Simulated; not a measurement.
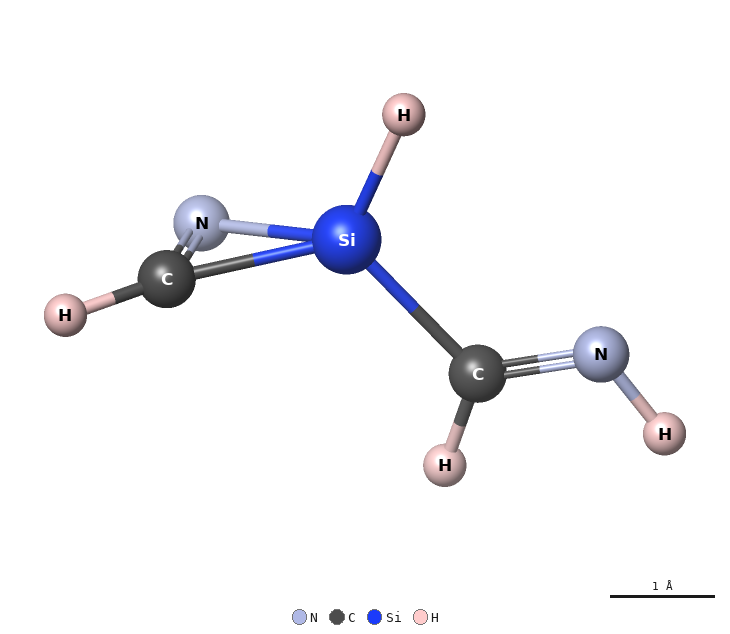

The structure as it stands in the input.

Input:

```yaml
crystal:
  periodic: [false, false, false]
  atoms:
    - {symbol: N, position_ang: [-0.419679, 0.863718, 2.017996]}
    - {symbol: C, position_ang: [-0.324055, 0.847240, 0.751540]}
    - {symbol: Si, position_ang: [0.090831, -0.770567, -0.075420]}
    - {symbol: C, position_ang: [0.758254, -0.810928, -1.728998]}
    - {symbol: N, position_ang: [-0.498895, -1.003255, -1.761151]}
    - {symbol: H, position_ang: [-0.646496, 1.795697, 2.370793]}
    - {symbol: H, position_ang: [-0.470730, 1.738561, 0.123876]}
    - {symbol: H, position_ang: [0.125395, -1.927055, 0.836601]}
    - {symbol: H, position_ang: [1.473975, -0.779610, -2.552338]}
basis:
  gaussian: {orbitals: def2-SVP}
hamiltonian: {xc: {name: r2SCAN}, dispersion: d3bjatm}
md: {timestep: 2 fs, n_steps: 50, ensemble: nve, temperature: 300, initial_velocities: maxwell_boltzmann, seed: 605}
```

It was started with:

```sh
dft run in.yaml --threads 2 --pin off --events-out ev --progress --plain --max-ram 4352MiB
```

Output (its end):

```
mean field -12983.96936608 eV, -477.1520733531 hartree, gradient 2.8e-5 eV, S^2 0.000000; 1 other end points of the search recorded, 0 dependent functions left out
the calculation of the forces begins
reference -12983.96937535 eV, -477.1520736934 hartree; 22, 22 occupied and 72, 72 virtual orbitals, 1088 factors
md step    50: t =   100.00 fs  T =   167.4 K  F+E_penalty+E_count = -12984.02343382 eV  E_kin = 0.151464 eV  conserved = -12983.87197013 eV  (31 SCF iters, 3 dispersion substeps)
Total energy: -12984.02344308 eV, -477.1540606460 hartree
Atom 0 at    -0.365455     0.885639     2.005120 Å, force     0.047960     0.405576     1.025549 eV/Å
Atom 1 at    -0.376832     0.796376     0.744406 Å, force    -0.773294     1.564590    -1.805036 eV/Å
Atom 2 at     0.078946    -0.771175    -0.053931 Å, force     0.766681    -0.895086    -0.330415 eV/Å
Atom 3 at     0.778301    -0.816369    -1.740956 Å, force    -0.030304    -0.065327     0.642850 eV/Å
Atom 4 at    -0.481526    -0.956107    -1.752840 Å, force    -0.641289    -0.145622    -0.867340 eV/Å
Atom 5 at    -0.647539     1.823740     2.326227 Å, force    -0.067890    -0.093991    -0.009406 eV/Å
Atom 6 at    -0.723092     1.637190    -0.020234 Å, force     0.591135    -0.991562     1.264571 eV/Å
Atom 7 at     0.077074    -2.022220     0.730448 Å, force    -0.024063     0.049861     0.193455 eV/Å
Atom 8 at     1.501995    -0.883039    -2.565300 Å, force     0.131063     0.171562    -0.114228 eV/Å
Dipole moment:     0.180431     0.299594    -0.024408 e Å
```

Self-consistency was reached.

Run time: the run behind this (9 atoms in its input) needed 2.2 min of wall time on 2 threads of Arm Neoverse V1. The host was shared, and the program was a development build.
